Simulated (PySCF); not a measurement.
# Frequency calculation of HF

System: HF.
Method: RKS PBE0-D4/def2-TZVP, density fitting (PySCF 2.14.0).

The geometry comes from this level: PBE0-D4/def2-TZVP.

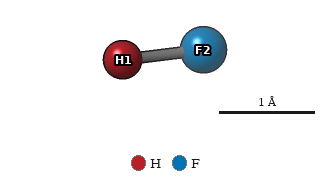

**Figure 1.** The input geometry (ball-and-stick view, seen at a tilt; atoms are numbered from 1 in the order of the input). Bond lengths as drawn: F–H 0.92 Å.

### Summary

| quantity | value |
| --- | --- |
| outcome | converged |
| total energy | −2731.8039 eV |
| hardware | 4 threads of Arm Neoverse V2, 23 GiB of memory available, shared host |
| wall time | 2 s (CPU time 4.7 s) |
| peak memory | 0.42 GiB |

### Input file
```python
import json, numpy as np
from pyscf import gto, scf, dft, mp, cc
EV, BOHR = 27.211386245988, 0.529177210903
mol = gto.M(atom="""
H -0.605694 -0.568499 1.344042
F -1.159867 -0.803185 2.039945
""", basis="def2-tzvp", charge=0, spin=0, max_memory=8670, verbose=0)
def mean_field(mol, dm=None):
    mf = dft.RKS(mol, xc="pbe0").density_fit()
    mf.conv_tol = 1e-9; mf.grids.level = 4
    mf.kernel(dm0=dm)
    if not mf.converged: mf = mf.newton().run(mf.mo_coeff, mf.mo_occ)
    assert mf.converged
    return mf
def d4(mol):
    from pyscf.dispersion.dftd4 import DFTD4Dispersion
    real = gto.M(atom=[(mol.atom_pure_symbol(i), mol.atom_coord(i)) for i in range(2)], unit='B', charge=mol.charge, spin=None, basis='def2-svp', verbose=0)
    r = DFTD4Dispersion(real, xc="pbe0", atm=True).get_dispersion(grad=True); return r["energy"], r["gradient"]
def energy_and_gradient(mol, dm=None):
    mf = mean_field(mol, dm); e, g = d4(mol)
    return mf, (mf.e_tot + e) * EV, (mf.nuc_grad_method().kernel()[:2] + g) * EV / BOHR
out = {}
from pyscf.hessian import thermo
mf = mean_field(mol); n = mol.natm; h = mf.Hessian().kernel(); x0 = mol.atom_coords()
for i in range(n):
    for a in range(3):
        g = []
        for s in (1, -1):
            x = x0.copy(); x[i, a] += s * 0.005; g.append(d4(mol.set_geom_(x, unit='B', inplace=False))[1])
        h[i, :, a, :] += (g[0] - g[1]) / 0.01
for i in range(n): h[i, i] -= h[i].sum(0)  # translational sum rule: the analytic Hessian lacks the grid's response
w = thermo.harmonic_analysis(mol, h, imaginary_freq=False)['freq_wavenumber']; r = w[w > 0] * 1.239842e-4; T = [298.15, 498.15, 698.15, 898.15]
print("Vibrations: " + " ".join(f"{a:.2f}" for a in w) + f" cm⁻¹, zero-point energy {r.sum() / 2:.6f} eV")
A = [r.sum() / 2 + 8.617333e-5 * t * np.log(1 - np.exp(-r / 8.617333e-5 / t)).sum() for t in T]
out.update(energy=(mf.e_tot + d4(mol)[0]) * EV, converged=True, hessian=(h.transpose(0, 2, 1, 3).reshape(3 * n, -1) * EV / BOHR**2).round(5).tolist(), temperatures=T, free_energy=A)
out['s2'] = mf.spin_square()[0]; out['nelec'] = mol.nelec
print(f"Total energy {out['energy']:.6f} eV, <S^2> {out['s2']:.4f}")
json.dump(out, open("out.json", "w"), default=float)
```

Run as:
```bash
OMP_NUM_THREADS=4 python run.py
```

### What the program printed
```
Vibrations: 4152.64 cm⁻¹, zero-point energy 0.257431 eV
Total energy -2731.803862 eV, <S^2> 0.0000
```
